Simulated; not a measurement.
# Dielectric response of AlP (110) films, part 4 of 7

Wanted: ε of zincblende AlP (110) by finite fields on slabs, and the band edges against the vacuum where run.

Plane-wave DFT, PBE, built-in PAW (the session's first sound run).

So far, gap on the k-mesh (eV): step 2 (relaxing the film, 10 atoms, units 5) 0.987; step 13 (atoms held, 12 atoms, units 6, field -0.05 V/Å) 1.21; step 15 (relaxation, 16 atoms, units 8) 1.19; step 16 (the relaxed film, single point, 16 atoms, units 8) 1.19; step 17 (single point, 16 atoms, units 8, field 0.05 V/Å) 1.16.

## 18. Atoms held, 16 atoms, units 8, field -0.05 V/Å

input.yaml reads:

```yaml
crystal:
  lattice:
    - [3.86080303, 0.0, 0.0]
    - [0.0, 5.46, 0.0]
    - [0.0, 0.0, 31.5128105885]
  atoms:
    - { symbol: Al, position: [0.5, 0.5604427742, 0.2969368707] }
    - { symbol: P, position: [0.0, 0.7653908881, 0.276349459] }
    - { symbol: Al, position: [0.0, -0.017019162, 0.3416829899] }
    - { symbol: P, position: [0.5, 0.2359347697, 0.3454537253] }
    - { symbol: Al, position: [0.5, 0.4875823093, 0.4077224436] }
    - { symbol: P, position: [0.0, 0.7418922813, 0.4057977443] }
    - { symbol: Al, position: [0.0, -0.0132341452, 0.4682791201] }
    - { symbol: P, position: [0.5, 0.2390105926, 0.4695025683] }
    - { symbol: Al, position: [0.5, 0.4867658352, 0.5317208753] }
    - { symbol: P, position: [0.0, 0.7390105741, 0.5304974392] }
    - { symbol: Al, position: [0.0, -0.0124177502, 0.592277553] }
    - { symbol: P, position: [0.5, 0.2418922263, 0.5942022646] }
    - { symbol: Al, position: [0.5, 0.4829807429, 0.6583170042] }
    - { symbol: P, position: [0.0, 0.7359346618, 0.6545462825] }
    - { symbol: Al, position: [0.0, 0.0604426553, 0.7030631224] }
    - { symbol: P, position: [0.5, 0.2653907467, 0.7236505376] }
kpoints:
  mp_grid: { grid: [8, 6, 1] }
hamiltonian:
  xc: pbe
scf:
  occupations: { method: fixed }
  convergence: { dr2_threshold: 1.0e-10 }
efield:
  axis: 3
  dipole_correction: true
  ramp_position: 0.97
  ramp_width: 0.06
  amplitude: -0.05
output:
  write_potential: true
  write_density: true
  volumetric_format: npy
```

The run is started by

```sh
dft run input.yaml --threads 8 --pin off --max-ram 16384MiB --backend cpu --events-out ev --progress --plain --runs-dir out
```

Numbers of over 12 decimals in the logs are rounded to 6 here.

Output:

```text
[...]
Crystal: 16 atoms, lattice volume = 664.290 Å³
Basis set: ecut = 420 eV, 13011 PW (Γ)
Bands: 48, of which v1, the nominal top of the filled ones, is band 32 counted from 1 (31 counted from 0)
Symmetry: 2 space group operations
k-points: 20 of 48 (time reversal used)
[...]
k-point 0: bands = [... 28 lower, -0.6365, -0.5223, -0.4632, -0.3688, 1.3292, 1.6772, 2.1630, 2.2563, ... 12 higher]
  k-point 1: bands = [... 28 lower, -0.7058, -0.6205, -0.5706, -0.5647, 1.4828, 1.8267, 2.3107, 2.3894, ... 12 higher]
  k-point 2: bands = [... 28 lower, -0.9852, -0.9448, -0.7851, -0.6896, 1.8743, 2.1475, 2.5320, 2.6053, ... 12 higher]
  k-point 19: bands = [... 28 lower, -1.2480, -1.2100, -0.8193, -0.7540, 1.8076, 1.8726, 2.9066, 2.9109, ... 12 higher]
[key lines of the parts left out:]
SCF converged after 14 iterations
Free energy (F): -10353.158216 eV
Fermi energy:    -0.368840 eV
Dipole field:    D = -0.023118 V/Å  (p = -0.084869 e·Å, saw-weighted, corrected)
```

Run time: 15 s. Hardware: 8 threads of Arm Neoverse V1, shared host; peak memory 1.8 GiB; 2 min of CPU time.

The dipole is -0.0849 e·Å, and the gap on the mesh 1.158 eV.

## 19. Response with the atoms held, 16 atoms, units 8

This step: plane-wave DFT, PBE, built-in PAW; response to a field along the normal, atoms held.

Local field over the applied field, running mean. From the potentials at -0.05 and 0.05 V/Å; running mean over 1.93 Å, taken twice. Local field over applied field against z:

```
z (Å)  local field over applied field
    4                           0.999
    6                           0.937
    8                           0.428
   10                          0.0956
   12                           0.114
   14                           0.116
   16                           0.120
   18                           0.114
   20                           0.114
   22                           0.112
   24                           0.591
   26                           0.974
```

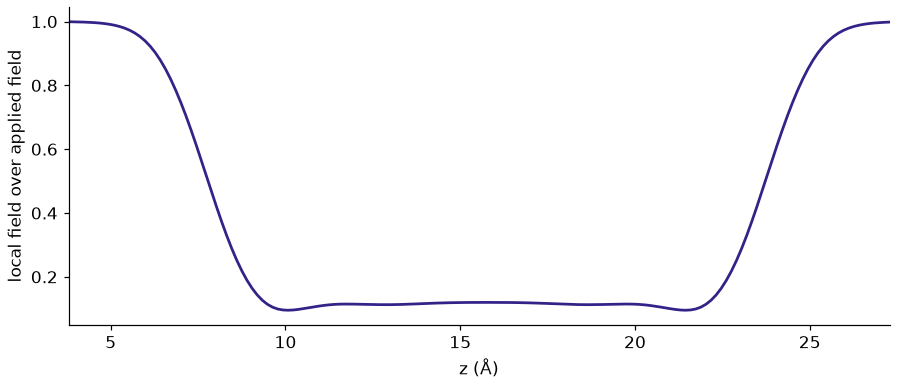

Local field over applied field against z.

The induced dipole is that of a conductor 14.57 Å thick.

## 20. Relaxing in the field, 16 atoms, units 8, field 0.05 V/Å

This step: plane-wave DFT, PBE, built-in PAW.

The same pair of relaxations in the field for this thickness.

Changes to input.yaml since step 18:

```diff
@@ -34,3 +34,6 @@
   ramp_width: 0.06
-  amplitude: -0.05
+  amplitude: 0.05
+relax:
+  f_tol: 0.0006
+  max_steps: 70
 output:
```

Output:

```text
[...]
Crystal: 16 atoms, lattice volume = 664.290 Å³
Basis set: ecut = 420 eV, 13011 PW (Γ), exchange–correlation on 54×80×432 points (8 copies of the dense FFT grid, shifted against one another)
Bands: 48, of which v1, the nominal top of the filled ones, is band 32 counted from 1 (31 counted from 0)
Symmetry: 2 space group operations
k-points: 20 of 48 (time reversal used)
[...]
- { symbol: Al, position: [0.5, 0.486736, 0.531738] }
    - { symbol: P, position: [0.0, 0.739039, 0.530479] }
    - { symbol: Al, position: [0.0, -0.012412, 0.592305] }
    - { symbol: P, position: [0.5, 0.241928, 0.594193] }
    - { symbol: Al, position: [0.5, 0.482915, 0.658347] }
    - { symbol: P, position: [0.0, 0.735913, 0.654553] }
    - { symbol: Al, position: [0.0, 0.060392, 0.703103] }
    - { symbol: P, position: [0.5, 0.265403, 0.723635] }
[key lines of the parts left out:]
SCF converged after 8 iterations
Free energy (F): -10353.158214 eV
Fermi energy:    -0.369505 eV
Dipole field:    D = 0.023734 V/Å  (p = 0.087131 e·Å, saw-weighted, corrected)
```

It took 29 s on 8 threads; peak memory 1.7 GiB; 3.8 min of CPU time.

Hardly anything moved in the relaxation; the energy changed by under 0.2 meV an atom.

The relaxation took 3 steps and lowered the energy by 6.1e-5 eV; the largest force on the free atoms ends at 2.8e-4 eV/Å.

The dipole is 0.0871 e·Å, and the gap on the mesh 1.163 eV.

## 21. Field on, atoms free, 16 atoms, units 8, field -0.05 V/Å

The opposite sign, again from the field-free geometry; the difference of the two cancels what relaxes without a field.

Changes to input.yaml since step 20:

```diff
@@ -34,3 +34,3 @@
   ramp_width: 0.06
-  amplitude: 0.05
+  amplitude: -0.05
 relax:
```

Output:

```text
[...]
Crystal: 16 atoms, lattice volume = 664.290 Å³
Basis set: ecut = 420 eV, 13011 PW (Γ), exchange–correlation on 54×80×432 points (8 copies of the dense FFT grid, shifted against one another)
Bands: 48, of which v1, the nominal top of the filled ones, is band 32 counted from 1 (31 counted from 0)
Symmetry: 2 space group operations
k-points: 20 of 48 (time reversal used)
[...]
- { symbol: Al, position: [0.5, 0.486745, 0.531713] }
    - { symbol: P, position: [0.0, 0.739046, 0.530518] }
    - { symbol: Al, position: [0.0, -0.012396, 0.592271] }
    - { symbol: P, position: [0.5, 0.241960, 0.594246] }
    - { symbol: Al, position: [0.5, 0.483016, 0.658327] }
    - { symbol: P, position: [0.0, 0.735919, 0.654575] }
    - { symbol: Al, position: [0.0, 0.060482, 0.703030] }
    - { symbol: P, position: [0.5, 0.265313, 0.723672] }
[key lines of the parts left out:]
SCF converged after 8 iterations
Free energy (F): -10353.158214 eV
Fermi energy:    -0.369505 eV
Dipole field:    D = -0.023734 V/Å  (p = -0.087131 e·Å, saw-weighted, corrected)
```

It took 29 s on 8 threads; peak memory 1.7 GiB.

Hardly anything moved in the relaxation; the energy changed by under 0.2 meV an atom.

The relaxation took 3 steps and lowered the energy by 6.1e-5 eV; the largest force on the free atoms ends at 2.8e-4 eV/Å.

The dipole is -0.0871 e·Å, and the gap on the mesh 1.163 eV.

## 22. Response with the atoms relaxed, 16 atoms, units 8

This step: plane-wave DFT, PBE, built-in PAW; response to a field along the normal, atoms relaxed.

Local field over the applied field, running mean. From the potentials at -0.05 and 0.05 V/Å; running mean over 1.93 Å, taken twice. The local field over applied field by z:

```
z (Å)  local field over applied field
    4                           0.999
    5                           0.991
    6                           0.934
    7                           0.748
    8                           0.443
    9                           0.133
   10                          0.0261
   11                          0.0852
   12                           0.114
   13                           0.102
   14                          0.0848
   15                          0.0929
   16                          0.0995
   17                          0.0862
   18                          0.0862
   19                           0.110
   20                           0.112
   21                          0.0521
   22                          0.0444
   23                           0.274
   24                           0.603
   25                           0.853
   26                           0.973
   27                           0.997
```

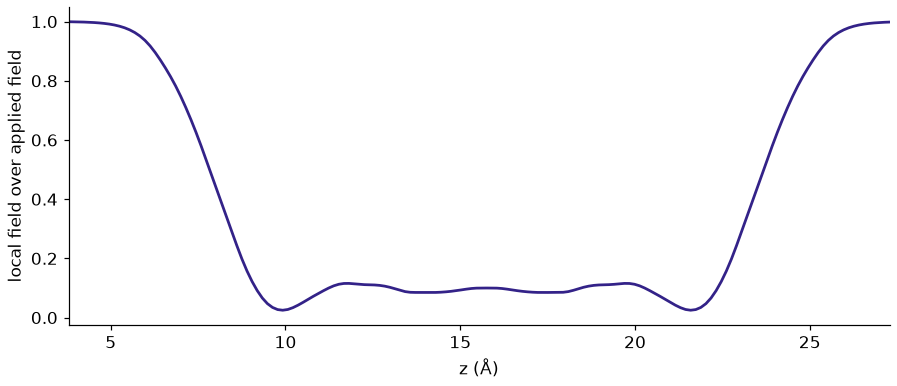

Local field over applied field against z.

The induced dipole is that of a conductor 14.96 Å thick.

## 23. Relaxation, 18 atoms, units 9

This step: plane-wave DFT, PBE, built-in PAW.

System of this step: AlP (110), 9 units. The cell holds 18 atoms: 9 Al and 9 P. Cell: a = 3.861 Å, b = 5.460 Å, c = 33.443 Å, α = 90.0°, β = 90.0°, γ = 90.0°. It derives from AlP (zincblende AlP). Vacuum lies along c.

The next thickness, treated alike, so that differences show the interior and the faces cancel.

input.yaml reads:

```yaml
crystal:
  lattice:
    - [3.86080303, 0.0, 0.0]
    - [0.0, 5.46, 0.0]
    - [0.0, 0.0, 33.4432121011]
  atoms:
    - { symbol: Al, position: [0.5, 0.5, 0.2691129062] }
    - { symbol: P, position: [0.0, 0.75, 0.2691129062] }
    - { symbol: Al, position: [0.0, 0.0, 0.3268346796] }
    - { symbol: P, position: [0.5, 0.25, 0.3268346796] }
    - { symbol: Al, position: [0.5, 0.5, 0.3845564531] }
    - { symbol: P, position: [0.0, 0.75, 0.3845564531] }
    - { symbol: Al, position: [0.0, 0.0, 0.4422782265] }
    - { symbol: P, position: [0.5, 0.25, 0.4422782265] }
    - { symbol: Al, position: [0.5, 0.5, 0.5] }
    - { symbol: P, position: [0.0, 0.75, 0.5] }
    - { symbol: Al, position: [0.0, 0.0, 0.5577217735] }
    - { symbol: P, position: [0.5, 0.25, 0.5577217735] }
    - { symbol: Al, position: [0.5, 0.5, 0.6154435469] }
    - { symbol: P, position: [0.0, 0.75, 0.6154435469] }
    - { symbol: Al, position: [0.0, 0.0, 0.6731653204] }
    - { symbol: P, position: [0.5, 0.25, 0.6731653204] }
    - { symbol: Al, position: [0.5, 0.5, 0.7308870938] }
    - { symbol: P, position: [0.0, 0.75, 0.7308870938] }
kpoints:
  mp_grid: { grid: [8, 6, 1] }
hamiltonian:
  xc: pbe
scf:
  occupations: { method: fixed }
  convergence: { dr2_threshold: 1.0e-09 }
efield:
  axis: 3
  dipole_correction: true
  ramp_position: 0.97
  ramp_width: 0.06
relax:
  f_tol: 0.003
  max_steps: 100
output:
  write_potential: true
  write_density: true
  volumetric_format: npy
```

Output:

```text
[...]
Crystal: 18 atoms, lattice volume = 704.982 Å³
Basis set: ecut = 420 eV, 13813 PW (Γ), exchange–correlation on 54×80×450 points (8 copies of the dense FFT grid, shifted against one another)
Bands: 54, of which v1, the nominal top of the filled ones, is band 36 counted from 1 (35 counted from 0)
Symmetry: 2 space group operations
[...]
- { symbol: Al, position: [0.0, -0.012361, 0.558888] }
    - { symbol: P, position: [0.5, 0.239996, 0.558273] }
    - { symbol: Al, position: [0.5, 0.488923, 0.616391] }
    - { symbol: P, position: [0.0, 0.743336, 0.617917] }
    - { symbol: Al, position: [0.0, -0.015845, 0.678380] }
    - { symbol: P, position: [0.5, 0.237134, 0.675014] }
    - { symbol: Al, position: [0.5, 0.561678, 0.720678] }
    - { symbol: P, position: [0.0, 0.766859, 0.739968] }
[key lines of the parts left out:]
SCF converged after 6 iterations
Free energy (F): -11647.595055 eV
Fermi energy:    -0.052599 eV
Dipole field:    D = 0.000000 V/Å  (p = 0.000001 e·Å, saw-weighted, corrected)
Work function:   Φ+ = 5.6374 eV   Φ− = 5.6374 eV
```

It took 68 s on 8 threads; peak memory 1.9 GiB.

Step by step:

```
step  energy less that of the first step (eV)  largest force component (eV/Å)
   1                                   0.0000                          1.3845
   2                                  -0.9338                          0.8746
   3                                  -1.3264                          0.2368
   4                                  -1.3805                          0.0839
   5                                  -1.3814                          0.0729
   6                                  -1.3827                          0.0033
   7                                  -1.3827                          0.0007
```

The run keeps the 2 symmetry operations that it works with, so distortions that break them were not tested.

The atoms that moved most (Å):

```
atom     dx      dy      dz  length
 Al1  0.000   0.337   0.341   0.480
Al17  0.000   0.337  -0.341   0.480
 P18  0.000   0.092   0.304   0.317
  P2  0.000   0.092  -0.304   0.317
Al15  0.000  -0.087   0.174   0.195
 Al3  0.000  -0.087  -0.174   0.195
 P16  0.000  -0.070   0.062   0.094
  P4  0.000  -0.070  -0.062   0.094
```

Final coordinates:

```cif
data_structure
_symmetry_space_group_name_H-M 'P 1'
_symmetry_Int_Tables_number 1
_cell_length_a 3.8608
_cell_length_b 5.4600
_cell_length_c 33.4432
_cell_angle_alpha 90.000
_cell_angle_beta 90.000
_cell_angle_gamma 90.000
_cell_volume 704.98
loop_
_atom_site_label
_atom_site_type_symbol
_atom_site_fract_x
_atom_site_fract_y
_atom_site_fract_z
_atom_site_occupancy
Al1 Al 0.50000 0.56168 0.27932 1
P2 P 0.00000 0.76686 0.26003 1
Al3 Al 0.00000 0.98415 0.32162 1
P4 P 0.50000 0.23713 0.32499 1
Al5 Al 0.50000 0.48892 0.38361 1
P6 P 0.00000 0.74334 0.38208 1
Al7 Al 0.00000 0.98764 0.44111 1
P8 P 0.50000 0.24000 0.44173 1
Al9 Al 0.50000 0.48924 0.50000 1
P10 P 0.00000 0.74131 0.50000 1
Al11 Al 0.00000 0.98764 0.55889 1
P12 P 0.50000 0.24000 0.55827 1
Al13 Al 0.50000 0.48892 0.61639 1
P14 P 0.00000 0.74334 0.61792 1
Al15 Al 0.00000 0.98415 0.67838 1
P16 P 0.50000 0.23713 0.67501 1
Al17 Al 0.50000 0.56168 0.72068 1
P18 P 0.00000 0.76686 0.73997 1
```

The relaxation took 7 steps and lowered the energy by 1.4 eV; the largest force on the free atoms ends at 7.5e-4 eV/Å.

The gap is 1.12 eV, with the valence edge 5.64 eV and the conduction edge 4.52 eV under the upper vacuum level.

## 24. The relaxed film, single point, 18 atoms, units 9

The next thickness, treated alike, so that differences show the interior and the faces cancel.

input.yaml reads:

```yaml
crystal:
  lattice:
    - [3.86080303, 0.0, 0.0]
    - [0.0, 5.46, 0.0]
    - [0.0, 0.0, 33.4432121011]
  atoms:
    - { symbol: Al, position: [0.5, 0.5616782536, 0.2793216434] }
    - { symbol: P, position: [0.0, 0.7668586632, 0.2600323544] }
    - { symbol: Al, position: [0.0, -0.0158452562, 0.3216195262] }
    - { symbol: P, position: [0.5, 0.2371342894, 0.324985981] }
    - { symbol: Al, position: [0.5, 0.4889234187, 0.3836090885] }
    - { symbol: P, position: [0.0, 0.7433360523, 0.3820827709] }
    - { symbol: Al, position: [0.0, -0.0123605644, 0.4411124248] }
    - { symbol: P, position: [0.5, 0.2399956428, 0.4417271663] }
    - { symbol: Al, position: [0.5, 0.4892446764, 0.4999999988] }
    - { symbol: P, position: [0.0, 0.7413144418, 0.4999999988] }
    - { symbol: Al, position: [0.0, -0.0123605711, 0.5588875728] }
    - { symbol: P, position: [0.5, 0.2399956359, 0.5582728316] }
    - { symbol: Al, position: [0.5, 0.4889234022, 0.6163909104] }
    - { symbol: P, position: [0.0, 0.7433360395, 0.6179172296] }
    - { symbol: Al, position: [0.0, -0.0158452732, 0.6783804728] }
    - { symbol: P, position: [0.5, 0.2371342754, 0.6750140243] }
    - { symbol: Al, position: [0.5, 0.561678232, 0.7206783579] }
    - { symbol: P, position: [0.0, 0.7668586417, 0.7399676472] }
kpoints:
  mp_grid: { grid: [8, 6, 1] }
hamiltonian:
  xc: pbe
scf:
  occupations: { method: fixed }
  convergence: { dr2_threshold: 1.0e-09 }
efield:
  axis: 3
  dipole_correction: true
  ramp_position: 0.97
  ramp_width: 0.06
output:
  eigenvalues: true
  write_potential: true
  write_density: true
  volumetric_format: npy
```

Output:

```text
[...]
Crystal: 18 atoms, lattice volume = 704.982 Å³
Basis set: ecut = 420 eV, 13813 PW (Γ)
Bands: 54, of which v1, the nominal top of the filled ones, is band 36 counted from 1 (35 counted from 0)
Symmetry: 2 space group operations
k-points: 20 of 48 (time reversal used)
[...]
k-point 1: bands = [... 32 lower, -0.3477, -0.2843, -0.2620, -0.2446, 1.7879, 2.0874, 2.5418, 2.6291, ... 14 higher]
  k-point 2: bands = [... 32 lower, -0.6553, -0.6474, -0.4312, -0.3978, 2.1821, 2.4444, 2.8168, 2.8802, ... 14 higher]
  k-point 19: bands = [... 32 lower, -0.9517, -0.9302, -0.5083, -0.4176, 2.0770, 2.2750, 2.9265, 3.3368, ... 14 higher]
[key lines of the parts left out:]
SCF converged after 11 iterations
Free energy (F): -11647.595282 eV
Fermi energy:    -0.052599 eV
Dipole field:    D = 0.000005 V/Å  (p = 0.000018 e·Å, saw-weighted, corrected)
Work function:   Φ+ = 5.6373 eV   Φ− = 5.6375 eV
```

Wall time 17 s (8 threads); peak memory 2.1 GiB; 2.3 min of CPU time.

The gap is 1.12 eV, with the valence edge 5.64 eV and the conduction edge 4.52 eV under the upper vacuum level.

## 25. Single point, 18 atoms, units 9, field 0.05 V/Å

Changes to input.yaml since step 24:

```diff
@@ -30,3 +30,3 @@
   occupations: { method: fixed }
-  convergence: { dr2_threshold: 1.0e-09 }
+  convergence: { dr2_threshold: 1.0e-10 }
 efield:
@@ -36,4 +36,4 @@
   ramp_width: 0.06
+  amplitude: 0.05
 output:
-  eigenvalues: true
   write_potential: true
```

Output:

```text
[...]
Crystal: 18 atoms, lattice volume = 704.982 Å³
Basis set: ecut = 420 eV, 13813 PW (Γ)
Bands: 54, of which v1, the nominal top of the filled ones, is band 36 counted from 1 (35 counted from 0)
Symmetry: 2 space group operations
k-points: 20 of 48 (time reversal used)
[...]
k-point 0: bands = [... 32 lower, -0.2831, -0.1813, -0.1218, -0.0462, 1.6298, 1.9405, 2.3791, 2.4635, ... 14 higher]
  k-point 1: bands = [... 32 lower, -0.3505, -0.2943, -0.2480, -0.2400, 1.7854, 2.0886, 2.5414, 2.6259, ... 14 higher]
  k-point 2: bands = [... 32 lower, -0.6676, -0.6223, -0.4514, -0.3772, 2.1786, 2.4466, 2.8130, 2.8662, ... 14 higher]
  k-point 19: bands = [... 32 lower, -0.9657, -0.9155, -0.5209, -0.4042, 2.0692, 2.2824, 2.9258, 3.3351, ... 14 higher]
[key lines of the parts left out:]
SCF converged after 14 iterations
Free energy (F): -11647.597654 eV
Fermi energy:    -0.046244 eV
Dipole field:    D = 0.024350 V/Å  (p = 0.094866 e·Å, saw-weighted, corrected)
```

It took 19 s on 8 threads; peak memory 2.1 GiB; 2.5 min of CPU time.

The dipole is 0.0949 e·Å, and the gap on the mesh 1.107 eV.

## 26. Single point, 18 atoms, units 9, field -0.05 V/Å

Changes to input.yaml since step 25:

```diff
@@ -36,3 +36,3 @@
   ramp_width: 0.06
-  amplitude: 0.05
+  amplitude: -0.05
 output:
```

Output:

```text
[...]
Crystal: 18 atoms, lattice volume = 704.982 Å³
Basis set: ecut = 420 eV, 13813 PW (Γ)
Bands: 54, of which v1, the nominal top of the filled ones, is band 36 counted from 1 (35 counted from 0)
Symmetry: 2 space group operations
k-points: 20 of 48 (time reversal used)
[...]
k-point 0: bands = [... 32 lower, -0.2831, -0.1813, -0.1218, -0.0462, 1.6298, 1.9405, 2.3791, 2.4635, ... 14 higher]
  k-point 1: bands = [... 32 lower, -0.3505, -0.2943, -0.2480, -0.2400, 1.7854, 2.0886, 2.5414, 2.6259, ... 14 higher]
  k-point 2: bands = [... 32 lower, -0.6676, -0.6223, -0.4514, -0.3772, 2.1786, 2.4466, 2.8130, 2.8662, ... 14 higher]
  k-point 19: bands = [... 32 lower, -0.9657, -0.9155, -0.5209, -0.4042, 2.0692, 2.2824, 2.9258, 3.3351, ... 14 higher]
[key lines of the parts left out:]
SCF converged after 14 iterations
Free energy (F): -11647.597654 eV
Fermi energy:    -0.046244 eV
Dipole field:    D = -0.024350 V/Å  (p = -0.094865 e·Å, saw-weighted, corrected)
```

Run time: 19 s. Hardware: 8 threads; peak memory 2.1 GiB; 2.5 min of CPU time.

The dipole is -0.0949 e·Å, and the gap on the mesh 1.107 eV.

[end of part 4 of 7]

[Logs are printed without paths, hosts, clocks, repeated set-up lines and the standing remarks that a program may print on its own settings, such as how far it seeks lower states.]

[Hosts, paths, dates, database ids (printed as entryN), source tags and the programs' standing remarks are cut or masked in the printed files.]

[Maps of the electrostatic potential energy from the program leave out the sawtooth potential of an applied field or a dipole correction, so their vacuum need not be flat; planar profiles and work functions include it.]
